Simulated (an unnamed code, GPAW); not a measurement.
# A Ga chain with a Si atom bridging one bond: relaxation, then transmission at several levels, part 2 of 4

How well does a Ga chain with a Si atom bridging one bond conduct once its atoms have relaxed, and how much do cheaper levels lose?

GPAW 26.7.0 and the unnamed code; unnamed-code plane waves; relaxation of the junction with the lead ends held; PAW set soft_1 (the session's first sound run).

So far. Step 2 (Relaxing the atoms): The relaxation lowered the energy of the cell by 0.554 eV.

## (3) Plane-wave reference (PBE)

A plane-wave run comes first: its basis does not favour the atoms, so it serves as the reference for the orbital bases.

This step: unnamed-code plane waves; Landauer transmission by layers, zero bias; PAW set soft_1 (unnamed code).

input.yaml

```yaml
crystal:
  lattice:
    - [9.0, 0.0, 0.0]
    - [0.0, 9.0, 0.0]
    - [0.0, 0.0, 30.8]
  atoms:
    - { symbol: Ga, position: [0.5, 0.5, 0.0413961039] }
    - { symbol: Ga, position: [0.5, 0.5, 0.1241883117] }
    - { symbol: Ga, position: [0.5, 0.5, 0.2069805195] }
    - { symbol: Ga, position: [0.5, 0.5, 0.2897727273] }
    - { symbol: Ga, position: [0.6794769429, 0.4854558437, 0.3548636107] }
    - { symbol: Ga, position: [0.6556514306, 0.4876260683, 0.4386883293] }
    - { symbol: Si, position: [0.805724192, 0.476858563, 0.500094315] }
    - { symbol: Ga, position: [0.6566675685, 0.4882933023, 0.5615995176] }
    - { symbol: Ga, position: [0.679981736, 0.4868461941, 0.645304437] }
    - { symbol: Ga, position: [0.5, 0.5, 0.7102272727] }
    - { symbol: Ga, position: [0.5, 0.5, 0.7930194805] }
    - { symbol: Ga, position: [0.5, 0.5, 0.8758116883] }
    - { symbol: Ga, position: [0.5, 0.5, 0.9586038961] }
kpoints:
  mp_grid: { grid: [1, 1, 3] }
hamiltonian:
  xc: pbe
  pseudopotentials: { kind: paw, paw: { folder: soft_1 } }
scf:
  occupations: { method: fermi_dirac, width: 0.1 }
output:
  transmission:
    leads: [[0, 1]]
    e_range: [-2, 2]
    de: 0.025
    kmesh: [1, 1]
    reduced_basis: true
  write_potential: true
  write_density: true
  volumetric_format: npy
```

Started as:

```console
$ dft run input.yaml --threads 4 --pin off --max-ram 8192MiB --backend cpu --events-out ev --progress --plain --runs-dir out
```

Numbers of over 12 decimals in the logs are rounded to 6 here.

The log of the run:

```text
[...]
Crystal: 13 atoms, lattice volume = 2494.800 Å³
Basis set: ecut = 420 eV, 48675 PW (Γ)
Bands: 96, of which v1, the nominal top of the filled ones, is band 80 counted from 1 (79 counted from 0)
Symmetry: 1 space group operations
[...]
k-points: 2 of 3 (time reversal used)
[...]
SCF iter   1: F=—  HF=-46017.914701 eV  |F-HF|=—  |Δ(HF+E_count)|=         —  Δρ=1.04e-2  dr2=1.19e1  ethr=3.10e-3  ⟨swp⟩=6.0  Hψ=801  notcnv=0
[...]
SCF iter  13: F=-46015.975579 eV  HF=-46015.975579 eV  |F-HF|=2.91e-8  |Δ(HF+E_count)|=   2.97e-8  Δρ=9.77e-7  dr2=7.89e-8  ethr=6.25e-11  ⟨swp⟩=8.0  Hψ=526  notcnv=0
SCF 1 converged in 13 iterations: F = -46015.975579 eV  dr2 = 7.89e-8
[...]
transmission: 39 of 234 steps passed
transmission: 78 of 234 steps passed
[...]
transmission: 234 of 234 steps passed
WARN: The output density's exchange-correlation potential varies sharply where the density is thin. Do not read a vacuum level from v_tot or v_xc, or from such a field of the output density. On a cell that repeats whose density bears no net charge and no dipole along the vacuum's axis use v_es (v_loc + v_h of the components); under efield.dipole_correction with no amplitude use v_es + v_field, which holds any externa [...]
SCF converged after 13 iterations
Free energy (F): -46015.975579 eV
[...]
Internal energy: -46015.351264 eV  (E = F + TS)
E sigma→0 (E₀):  -46015.663421 eV
Entropy (-TS):   -0.624315 eV (-48.024 meV/atom)
Fermi energy:    -2.608926 eV
[...]
--- Band table (eV) ---
  k-point 0: bands = [... 76 lower, -3.0251, -2.8079, -2.7350, -2.7166, -2.5492, -2.4720, -2.3702, -2.1979, ... 12 higher]
  k-point 1: bands = [... 76 lower, -3.0233, -2.8327, -2.7703, -2.6616, -2.5351, -2.4632, -2.4006, -2.1457, ... 12 higher]
--- Transmission ---
  basis      : 717 plane waves across, 39 finite elements along
  points     : 1, standing for a mesh of 1 x 1
  filling    : by the input's occupations and mesh, since the crystals that have channels conduct as metals do. If one of these is a semiconductor, that mesh has misplaced its level
  energies   : 161 from -2.000000 to 2.000000 eV about the Fermi level, 0.025000 eV apart; the leads are filled to 0.000000 eV, and channels, transmission and decay are at 0.000000 eV
  crystal 0  : Ga1, at the sites [0, 1], period 2.5500 Å, over 20.40 Å; its Hamiltonian steps by up to 5.2 meV
    offset         : up to 0.0000 Å between an atom of the period and one for which it stands
    filled         : 30.5 meV over the level at which it is neutral
    channels       : 3.000000e0 a spin
    conductance    : 2.8696e14 S/m² at 300 K; may be off by some 0.0 % by where its bands' edges are placed, 0.0 % from the distance to neutral
  junction   : crystal 0 to crystal 0, 0.70 to 28.95 Å
    transmission   : 7.213290e-1 a spin
    error estimate : 2.159520e-4 a spin from the reduction of the transverse basis, at the most 6.886503e-4 at -0.125000 eV
    conductance    : 6.9025e13 S/m² at 300 K (6.9024e13 on every other energy)
    error estimate : 0.0 % from the energy spacing and 0.0 % from band edges of the leads and from resonances (wavevectors taken as independent; lower de), 0.0 % from the reduction of the transverse basis, 1.3 % from the steps of its leads' Hamiltonians or their offsets (lay more layers), 4.0 % from the distance to neutral
    resistance     : 1.1003e-2 Ω µm² beyond half of each lead's own
```

Elapsed: 73 s, on 4 threads of Intel Xeon Platinum 8488C (Sapphire Rapids), shared host; peak memory 2.6 GiB.

Numbers from this step:

- lead level: 0 eV from the Fermi level
- transmission at the Fermi level (one spin): 0.7213
- open channels of the lead at the Fermi level (one spin): 3
- step of the potential along the lead: 5.2 meV
- offset of the lead: 0 Å
- filling of the lead less its bulk value, in size: 30.5 meV
- conductance: 0.7216 G₀

One spin. The transmission, zone mean by energy, zero at the Fermi level:

```
energy (eV)  transmission, zone mean
    -2.0000                   0.0632
    -1.7500                  0.00855
    -1.5000                        0
    -1.2500                   0.0158
    -1.0000                   0.0581
    -0.7500                    0.135
    -0.5750                    0.848
    -0.5000                    0.712
    -0.2500                    0.196
     0.0000                    0.721
     0.2500                    0.985
     0.5000                     1.25
     0.7500                     1.37
     1.0000                     1.34
     1.2500                     1.30
     1.5000                     1.37
     1.7500                     1.56
     2.0000                     1.89
```

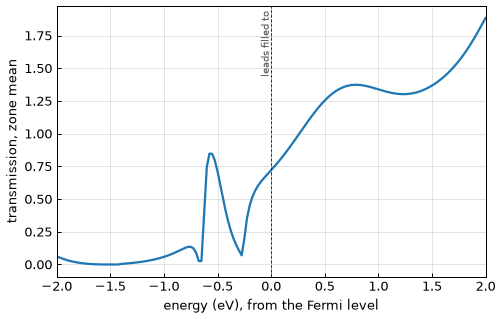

Transmission, zone mean, plotted against energy.

One spin. Open channels, zone mean against energy, zero at the Fermi level:

```
energy (eV)  open channels, zone mean
    -2.0000                         1
    -1.7500                         1
    -1.5000                         0
    -1.2500                         1
    -1.0000                         1
    -0.7500                         1
    -0.5000                         1
    -0.2500                         3
     0.0000                         3
     0.2500                         3
     0.5000                         3
     0.7500                         3
     1.0000                         3
     1.2500                         3
     1.5000                         3
     1.7500                         3
     2.0000                         3
```

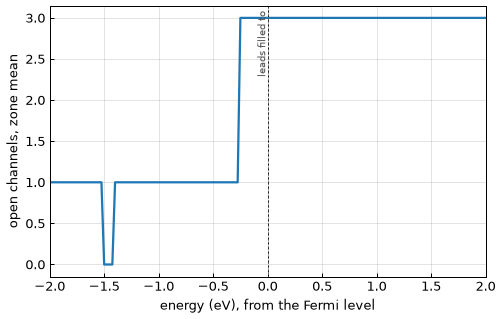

Open channels, zone mean against energy.

Crystal 0, spin -, k parallel (0, 0); distinct values, listed up to 1.5 1/Å. Table of Im kz of the slowest decaying states by energy, zero at the Fermi level:

```
energy (eV)  decay 1 (Å⁻¹)  decay 2 (Å⁻¹)  decay 3 (Å⁻¹)  decay 4 (Å⁻¹)
    -2.0000          0.644          0.645           1.14           1.27
    -1.7500          0.597          0.599           1.11           1.24
    -1.5000        0.00441          0.546          0.547           1.08
    -1.2500          0.488          0.490           1.05           1.19
    -1.0000          0.423          0.425           1.02           1.16
    -0.7500          0.344          0.346          0.983           1.13
    -0.5000          0.239          0.243          0.948           1.10
    -0.2500          0.912           1.07           1.18           1.18
     0.0000          0.875           1.04           1.16           1.16
     0.2500          0.836           1.01           1.13           1.13
     0.5000          0.795          0.974           1.10           1.10
     0.7500          0.752          0.939           1.07           1.07
     1.0000          0.706          0.904           1.04           1.04
     1.2500          0.657          0.866           1.01           1.01
     1.5000          0.605          0.827          0.973          0.977
     1.7500          0.547          0.786          0.938          0.943
     2.0000          0.482          0.743          0.902          0.909
```

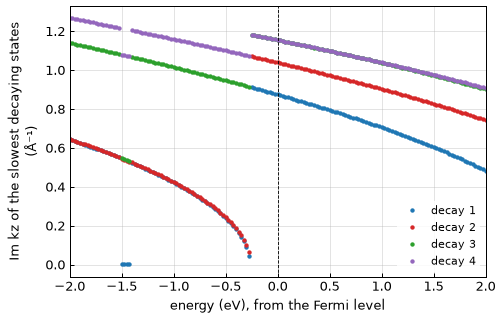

Im kz of the slowest decaying states against energy.

Crystal 0, spin -, k parallel (0, 0). The Re kz of states that move upwards by energy, zero at the Fermi level:

```
energy (eV)  channel 1 (Å⁻¹)  channel 2 (Å⁻¹)  channel 3 (Å⁻¹)
    -2.0000             1.18                -                -
    -1.7500             1.20                -                -
    -1.5000                -                -                -
    -1.2500            -1.21                -                -
    -1.0000            -1.18                -                -
    -0.7500            -1.16                -                -
    -0.5000            -1.14                -                -
    -0.2500            -1.11           0.0457           0.0630
     0.0000            -1.09            0.253            0.256
     0.2500            -1.07            0.355            0.358
     0.5000            -1.04            0.435            0.437
     0.7500            -1.02            0.502            0.504
     1.0000            -1.00            0.562            0.564
     1.2500           -0.979            0.617            0.619
     1.5000           -0.957            0.668            0.669
     1.7500           -0.936            0.715            0.717
     2.0000           -0.916            0.760            0.762
```

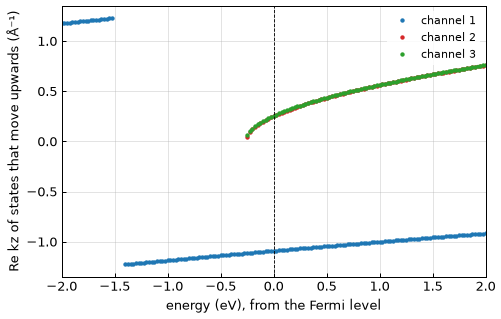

Re kz of states that move upwards, plotted against energy.

The electrostatic potential energy of an electron (with the applied field's), less the Fermi level, planar mean oscillates, so the rows of the table below give means over windows of 1.28 Å about each position, cut where the curve ends. Its first 14 maxima inside the range that stand out by 2 % of the span (Å: eV): 1.3: 3.55, 2.6: 3.64, 3.9: 3.55, 5.1: 3.62, 6.4: 3.52, 7.7: 3.61, 9.0: 3.56, 10.0: 3.26, 11.0: 3.55, 12.3: 3.80, 13.5: 3.90, 14.5: 3.70, 16.3: 3.71, 17.3: 3.90. Its first 14 minima: 0.7: 3.24, 1.9: 3.24, 3.3: 3.25, 4.4: 3.24, 5.8: 3.22, 7.0: 3.22, 8.3: 3.23, 9.6: 3.18, 10.3: 3.16, 11.6: 3.29, 12.8: 3.49, 14.1: 3.60, 15.3: 3.08, 16.7: 3.61.

The electrostatic potential energy of an electron (with the applied field's), less the Fermi level, planar mean by z; means over each step:

```
z (Å)  electrostatic potential energy of an electron (with the applied field's), less the Fermi level, planar mean (eV)
 0.64                                                                                                              3.43
 1.92                                                                                                              3.43
 3.20                                                                                                              3.43
 4.48                                                                                                              3.42
 5.76                                                                                                              3.40
 7.04                                                                                                              3.41
 8.32                                                                                                              3.42
 9.60                                                                                                              3.29
10.88                                                                                                              3.38
12.16                                                                                                              3.61
13.44                                                                                                              3.72
14.72                                                                                                              3.43
16.00                                                                                                              3.40
17.28                                                                                                              3.73
18.56                                                                                                              3.63
19.84                                                                                                              3.40
21.12                                                                                                              3.27
22.40                                                                                                              3.41
23.68                                                                                                              3.41
24.96                                                                                                              3.39
26.24                                                                                                              3.43
27.52                                                                                                              3.42
28.80                                                                                                              3.44
30.08                                                                                                              3.41
```

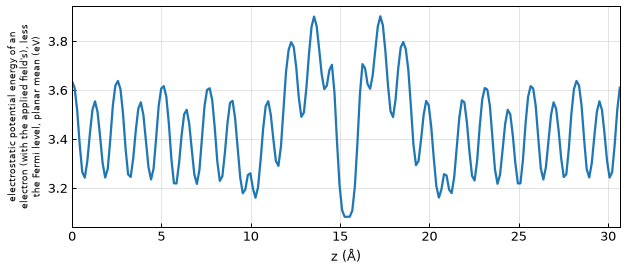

Electrostatic potential energy of an electron (with the applied field's), less the Fermi level, planar mean, plotted against z.

The valence density, planar mean oscillates, so the rows of the table below give means over windows of 2.57 Å about each position, cut where the curve ends. Its maxima inside the range that stand out by 2 % of the span (Å: e/Å³): 1.3: 0.215, 3.9: 0.214, 6.4: 0.211, 9.0: 0.210, 11.0: 0.210, 13.5: 0.213, 17.3: 0.212, 19.8: 0.209, 21.8: 0.210, 24.4: 0.211, 26.9: 0.214, 29.5: 0.215. Its minima: 2.6: 0.0138, 5.1: 0.0138, 7.7: 0.0136, 10.0: 0.0235, 12.3: 0.0133, 15.4: 0.0256, 18.5: 0.0134, 20.8: 0.0236, 23.1: 0.0136, 25.7: 0.0138, 28.2: 0.0138.

Table of valence density, planar mean by z; means over each step:

```
z (Å)  valence density, planar mean (e/Å³)
 1.28                               0.0626
 3.85                               0.0626
 6.42                               0.0625
 8.99                               0.0657
11.56                               0.0627
14.13                               0.0684
16.70                               0.0684
19.27                               0.0628
21.84                               0.0655
24.41                               0.0625
26.98                               0.0626
29.55                               0.0663
```

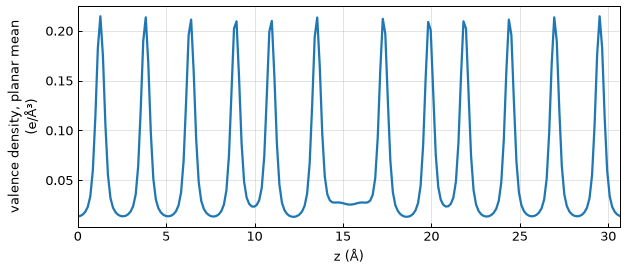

Valence density, planar mean, plotted against z.

T at the Fermi level is 0.721 of 3 open channels a spin.

[end of part 2 of 4]

[Logs are printed without paths, hosts, clocks, repeated set-up lines and the standing remarks that a program may print on its own settings, such as how far it seeks lower states.]

[Hosts, paths, dates, database ids (printed as entryN), source tags and the programs' standing remarks are cut or masked in the printed files.]
